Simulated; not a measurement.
# GeH: geometry relaxation

The run: geometry relaxation of GeH (slab, 4 atoms in the cell). Method and program: DFT PBE+D3(BJ), scalar-relativistic, plane waves, PAW, no spin polarisation.

It belongs to a series of runs on one base structure; here: clean surface, atoms relaxed.

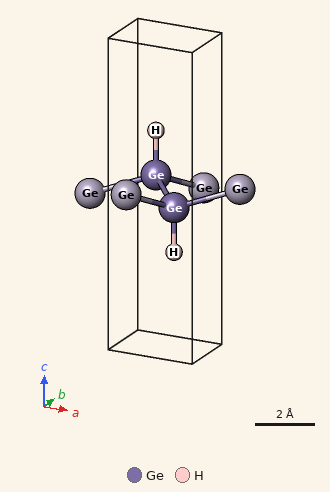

Figure 1. The starting structure (ball-and-stick view of the cell of the calculation, with the vacuum cut short, seen slightly off an axis; neighbours outside the cell are drawn fainter).

Key numbers:

| quantity | value |
| --- | --- |
| outcome | converged |
| electrons treated | 30 |
| free energy | −8621.6427 eV |
| work function, top face | 4.34 eV |
| work function, bottom face | 4.34 eV |
| Fermi energy | −2.522 eV |
| gap on the k-point mesh | 1.10 eV |
| final volume | 337.78 Å³ |
| work function (upper face) | 4.34 eV |
| largest force (length of the vector) at the end | 0.003 eV/Å |
| hardware | 1 thread of AMD EPYC (Zen 5), 96 GiB of memory available, shared host |
| wall time | 4.2 s |
| peak memory | 0.52 GiB |

Input:
```yaml
crystal:
  lattice:
    - [4.044622269, 0.0, 0.0]
    - [-2.0223111345, 3.5027456337, 0.0]
    - [0.0, 0.0, 23.8419692035]
  atoms:
    - { symbol: Ge, position: [0.3333333333, 0.6666666667, 0.5155530657] }
    - { symbol: Ge, position: [0.6666666667, 0.3333333333, 0.4844469564] }
    - { symbol: H, position: [0.3333333333, 0.6666666667, 0.5805715579] }
    - { symbol: H, position: [0.6666666667, 0.3333333333, 0.4194284421] }
basis:
  ecutwfc: 420
  fft_grid_basis: typed
kpoints:
  mp_grid: { grid: [9, 9, 1] }
hamiltonian:
  xc: pbe
  dispersion: d3bj
scf:
  occupations: { method: gaussian, width: 0.05 }
output:
  forces: true
  eigenvalues: true
efield:
  axis: 3
  dipole_correction: true
  ramp_width: 0.04
relax:
  adjacent_minimum: "off"
  f_tol: 0.04
  max_steps: 40
```

Command:
```bash
dft run input.yaml --threads 1 --pin off --max-ram 2211MiB --backend cpu --events-out ev --progress --plain --runs-dir out
```

Output:
```
Engine: dft, x86_64-unknown-linux-gnu
Pseudopotentials: kind: paw
Pseudopotential: Ge, paw, valence charge 14, recommended cutoff 420 eV (normal), Ge.paw
Pseudopotential: H, paw, valence charge 1, recommended cutoff 420 eV (normal), H.paw
Functional definition: PBE
  parameter kappa = 0.804
  parameter beta = 0.06672455060314922
  exchange = pbe_x(kappa = kappa, mu = beta*pi^2/3)
  correlation = pbe_c(beta = beta)
Crystal: 4 atoms, lattice volume = 337.776 Å³
Basis set: ecut = 420 eV, 6643 PW (Γ), exchange–correlation on 60×60×320 points (8 copies of the dense FFT grid, shifted against one another)
Bands: 19, of which v1, the nominal top of the filled ones, is band 15 counted from 1 (14 counted from 0)
Symmetry: 6 space group operations
k-points: 12 of 81 (time reversal used)
Non-local potential: Ge, projectors of the file, l = 0: 2, l = 1: 2, l = 2: 3, l = 3: 1
Non-local potential: H, projectors of the file, l = 0: 2, l = 1: 1
PAW form: soft (Blöchl's): semilocal exchange-correlation on the pseudo side does not see the compensation charge
PAW one-centre angular grid: Ge, 590 points (default); XC on 64 Gauss nodes
PAW one-centre angular grid: H, 110 points (default); XC on 64 Gauss nodes
Initial density: superposition of atomic densities (neutral atoms: chi_scale 0, normalization atom), corrected by the library's trained network
Initial wavefunctions: pseudopotential atomic-orbital guess
Functional: x = pbe(κ = 0.804, μ = 0.2195149727645171), c = pbe(β = 0.06672455060314922)
SCF iter   1: F=—  HF=-8621.642278 eV  |F-HF|=—  |Δ(HF+E_count)|=         —  Δρ=6.84e-4  dr2=4.40e-3  ethr=1.77e-3  p=0.000 e·Å  D=5.60e-8 V/Å  ΔV_dip=-0.00 eV  dr2_dipole=2.10e-9  V_vac-E_F(+/−)=4.63/4.63 eV  ⟨swp⟩=6.2  Hψ=1226  notcnv=0
efield: sawtooth ramp at fractional position 0.9800 (placed from the atoms, in the widest stretch of the axis that holds none; the zero of the levels goes with the place), width 0.0400; the density the first Hamiltonian is built on has a dipole p = 0.000 e·Å; the dipole correction subtracts the counter field D = 5.60e-8 V/Å, which shifts the + side's vacuum level by -0.00 eV against the − side's; the planar-averaged density in the ramp window peaks in size at 6.2e-7 e/Å³
preconditioner: auto → Resta (q_TF=auto, 1.822 Å⁻¹)  ε∞=1.5  [insulator: Δε(μ)=1.118 eV  Ē_g=9.155 eV  σ=0.050 eV  W_gap=1.00  n_scr=30 (ndim 8)  ℏωp=6.4 eV  f_vac=0.773  D(μ)=0.00/eV (n_scr^D=0)  ε∞_Penn≈1.5  vacuum switching on, ρ_ref=6.1e-3 e/Å³]
SCF iter   2: F=—  HF=-8621.641531 eV  |F-HF|=—  |Δ(HF+E_count)|=   7.46e-4  Δρ=3.98e-4  dr2=1.02e-3  ethr=1.47e-5  p=-0.000 e·Å  D=-1.64e-5 V/Å  ΔV_dip=0.00 eV  dr2_dipole=6.65e-9  V_vac-E_F(+/−)=4.48/4.47 eV  ⟨swp⟩=2.0  Hψ=534  notcnv=0
SCF iter   3: F=—  HF=-8621.642174 eV  |F-HF|=—  |Δ(HF+E_count)|=   6.43e-4  Δρ=1.30e-4  dr2=1.61e-4  ethr=3.40e-6  p=0.000 e·Å  D=1.95e-5 V/Å  ΔV_dip=-0.00 eV  dr2_dipole=8.18e-9  V_vac-E_F(+/−)=4.40/4.40 eV  ⟨swp⟩=2.0  Hψ=433  notcnv=0
SCF iter   4: F=—  HF=-8621.642616 eV  |F-HF|=—  |Δ(HF+E_count)|=   4.41e-4  Δρ=6.27e-5  dr2=9.88e-6  ethr=5.38e-7  p=-0.000 e·Å  D=-1.75e-5 V/Å  ΔV_dip=0.00 eV  dr2_dipole=7.14e-9  V_vac-E_F(+/−)=4.35/4.35 eV  ⟨swp⟩=2.2  Hψ=307  notcnv=0
iter 5 did not close the SCF: its close was put off for the readings that it lacked (scf_convergence_deferred on its scf_iter line)
SCF iter   5: F=-8621.642659 eV  HF=-8621.642659 eV  |F-HF|=1.48e-7  |Δ(HF+E_count)|=   4.37e-5  Δρ=1.02e-5  dr2=7.57e-7  ethr=3.29e-8  p=0.000 e·Å  D=6.71e-5 V/Å  ΔV_dip=-0.00 eV  dr2_dipole=1.07e-7  V_vac-E_F(+/−)=4.34/4.34 eV  ⟨swp⟩=2.0  Hψ=408  notcnv=0
SCF iter   6: F=-8621.642659 eV  HF=-8621.642660 eV  |F-HF|=1.25e-6  |Δ(HF+E_count)|=   1.03e-6  Δρ=8.23e-6  dr2=1.31e-6  ethr=2.52e-9  p=-0.000 e·Å  D=-9.60e-5 V/Å  ΔV_dip=0.00 eV  dr2_dipole=2.24e-7  V_vac-E_F(+/−)=4.34/4.34 eV  ⟨swp⟩=5.0  Hψ=982  notcnv=0
SCF 1 converged in 6 iterations: F = -8621.642659 eV  dr2 = 1.31e-6
  greatest PAW one-centre occupation: 0.998 electrons in one spin orbital (limit 2), on the Ge atom at site 0 (counted from 0), in its partial waves of l = 2
relax step   1: F+E_penalty+E_count = -8621.64265895 eV  Δ(F+E_penalty+E_count) = +0.000e0 eV  max|allowed force component| = 3.029e-3 eV/Å  Δτ_max = 0.0000 Å  (6 SCF iters, dr2 threshold 4.00e-5 eV, accepted)
Initial density: handed on by an earlier stage of this run
Initial wavefunctions: those handed on with the density
iter 1 solved again at ethr=4.37e-9 eV; its pass at ethr=3.10e-3 eV (dr2=1.31e-6 eV) is discarded
SCF iter   1: F=—  HF=-8621.642638 eV  |F-HF|=—  |Δ(HF+E_count)|=         —  Δρ=8.26e-6  dr2=1.31e-6  ethr=4.37e-9  p=-0.000 e·Å  D=-9.60e-5 V/Å  ΔV_dip=0.00 eV  dr2_dipole=2.24e-7  V_vac-E_F(+/−)=4.34/4.34 eV  ⟨swp⟩=1.0  Hψ=744  notcnv=0
efield: sawtooth ramp at fractional position 0.9800 (handed on by an earlier solve), width 0.0400; the density the first Hamiltonian is built on has a dipole p = -0.000 e·Å; the dipole correction subtracts the counter field D = -9.60e-5 V/Å, which shifts the + side's vacuum level by +0.00 eV against the − side's; the planar-averaged density in the ramp window peaks in size at 4.6e-7 e/Å³
preconditioner: auto → Resta (q_TF=auto, 1.822 Å⁻¹)  ε∞=1.5  [insulator: Δε(μ)=1.103 eV  Ē_g=9.145 eV  σ=0.050 eV  W_gap=1.00  n_scr=30 (ndim 8)  ℏωp=6.4 eV  f_vac=0.772  D(μ)=0.00/eV (n_scr^D=0)  ε∞_Penn≈1.5  vacuum switching on, ρ_ref=6.1e-3 e/Å³]
SCF iter   2: F=—  HF=-8621.642660 eV  |F-HF|=—  |Δ(HF+E_count)|=   2.24e-5  Δρ=6.06e-6  dr2=7.94e-7  ethr=4.37e-9  p=0.000 e·Å  D=7.49e-5 V/Å  ΔV_dip=-0.00 eV  dr2_dipole=1.37e-7  V_vac-E_F(+/−)=4.34/4.34 eV  ⟨swp⟩=3.0  Hψ=416  notcnv=0
SCF iter   3: F=-8621.642660 eV  HF=-8621.642660 eV  |F-HF|=5.53e-8  |Δ(HF+E_count)|=   1.62e-7  Δρ=9.20e-7  dr2=2.15e-9  ethr=3.33e-10  p=-0.000 e·Å  D=-6.15e-7 V/Å  ΔV_dip=0.00 eV  dr2_dipole=8.08e-12  V_vac-E_F(+/−)=4.34/4.34 eV  ⟨swp⟩=3.6  Hψ=921  notcnv=0
SCF 2 converged in 3 iterations: F = -8621.642660 eV  dr2 = 2.15e-9
relax step   2: F+E_penalty+E_count = -8621.64266010 eV  Δ(F+E_penalty+E_count) = -1.149e-6 eV  max|allowed force component| = 2.972e-3 eV/Å  Δτ_max = 0.0000 Å  (3 SCF iters, accepted)
SCF converged after 3 iterations
Free energy (F): -8621.642660 eV
Harris-Foulkes:  -8621.642660 eV  (|F-HF|=5.53e-8)
Internal energy: -8621.642660 eV  (E = F + TS)
E sigma→0 (E₀):  -8621.642660 eV
Fermi energy:    -2.522105 eV
Dipole field:    D = 0.000002 V/Å  (p = 0.000004 e·Å, saw-weighted, corrected)
Work function:   Φ+ = 4.3434 eV   Φ− = 4.3435 eV
Levels:          The Fermi level and band energies are counted from a zero that moves with the ramp; work functions are not
--- Per-component energies (eV) ---
  E_band       = -618.416285
  E_kinetic    = 248.370491
  E_local      = -23165.825659  (includes V_loc(G=0)·N_el)
  E_nonlocal   = 841.727272
  E_hartree    = 11119.177412
  E_xc         = -167.899091
  E_vxc        = -150.769715  (∫ρ·V_xc dr)
  E_paw        = -4042.478304  (= ΣΔE_a)
  E_vpaw       = -630.273868  (= ΣTr[D̂ρ^β])
  E_aug_tail   = -0.001982  (compensation charges beyond the density's cutoff)
  E_efield     = 0.000000  (sawtooth field / dipole correction)
  E_vefield    = -0.000000  (∫n·V_field dr)
  E_ewald      = 6545.623418
  E_disp       = -0.336217  (pairwise vdW)
  E_smearing   = -0.000000  (= −TS)
  E_closure    = -0.000000  (closes the sum)
  Σ components = -8621.642660   (vs F -8621.642660, Δ=0.00e0)
--- Forces (eV/Å), atoms counted from 1 ---
  atom   1  Ge    -0.00000000     0.00000000    -0.00297294
  atom   2  Ge     0.00000000     0.00000000     0.00296452
  atom   3  H     -0.00000000     0.00000000     0.00066767
  atom   4  H      0.00000000    -0.00000000    -0.00066117
  max |Σ_I F_I| component: 1.92e-6 eV/Å
--- Band table (eV; the first three rows and the last of 12) ---
  k-point 0: bands = ["-27.0858", "-27.0858", "-27.0158", "-27.0158", "-26.9857", "-26.9393", "-26.8422", "-26.8422", "-26.8255", "-26.8255", "-14.2173", "-9.3105", "-5.5715", "-3.0744", "-3.0744", "-1.9713", "0.7083", "1.0746", "1.0746"]
  k-point 1: bands = ["-27.0921", "-27.0896", "-27.0102", "-27.0063", "-26.9881", "-26.9365", "-26.8515", "-26.8503", "-26.8196", "-26.8180", "-14.0902", "-9.3213", "-5.5804", "-4.3451", "-3.3392", "-0.8828", "0.8095", "0.8698", "1.5376"]
  k-point 2: bands = ["-27.1033", "-27.0947", "-27.0093", "-26.9891", "-26.9867", "-26.9260", "-26.8654", "-26.8595", "-26.8159", "-26.8088", "-13.7171", "-9.4487", "-5.7793", "-5.5741", "-3.8598", "-0.7094", "1.1340", "1.3220", "2.3688"]
  k-point 11: bands = ["-27.1440", "-27.0507", "-27.0507", "-26.9461", "-26.9461", "-26.9412", "-26.8974", "-26.8478", "-26.8478", "-26.7786", "-11.4959", "-11.4959", "-6.3247", "-6.1352", "-6.1352", "1.2533", "1.4825", "1.4825", "3.7688"]
--- Relaxed structure (2 steps of the walk, 2 accepted, 0 SCFs on fresh bases) ---
  F+E_penalty+E_count = -8621.64266010 eV   max|allowed force component| = 2.972e-3 eV/Å
  atoms:
    - { symbol: Ge, position: [0.3333333333333332, 0.6666666666666665, 0.5155530656999999] }
    - { symbol: Ge, position: [0.6666666666666665, 0.33333333333333326, 0.48444695639999996] }
    - { symbol: H, position: [0.3333333333333332, 0.6666666666666665, 0.5805715579] }
    - { symbol: H, position: [0.6666666666666665, 0.33333333333333326, 0.41942844209999997] }
```

Trajectory as extended XYZ (Å, eV, eV/Å), 2 frames, from step=1 to step=2:
```
4
Lattice="4.0446 0.0000 0.0000 -2.0223 3.5027 0.0000 0.0000 0.0000 23.8420" Properties=species:S:1:pos:R:3:forces:R:3 step=1 energy=-8621.64266
Ge    0.0000    2.3352   12.2918    0.0000   0.0000  -0.0031
Ge    2.0223    1.1676   11.5502    0.0000   0.0000   0.0029
H     0.0000    2.3352   13.8420    0.0000   0.0000   0.0006
H     2.0223    1.1676   10.0000    0.0000   0.0000  -0.0008
4
Lattice="4.0446 0.0000 0.0000 -2.0223 3.5027 0.0000 0.0000 0.0000 23.8420" Properties=species:S:1:pos:R:3:forces:R:3 step=2 energy=-8621.64266
Ge    0.0000    2.3352   12.2918    0.0000   0.0000  -0.0030
Ge    2.0223    1.1676   11.5502    0.0000   0.0000   0.0030
H     0.0000    2.3352   13.8420    0.0000   0.0000   0.0007
H     2.0223    1.1676   10.0000    0.0000   0.0000  -0.0007
```

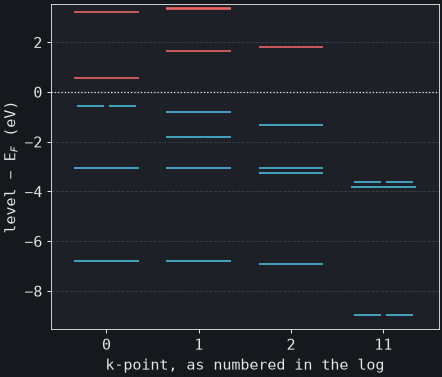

Figure 2. Kohn–Sham levels near the Fermi level (dotted) at the few k-points that the log prints; levels within 0.02 eV of each other stand side by side. Among these points the highest filled and lowest empty levels are 1.10 eV apart, which is the gap on the mesh.
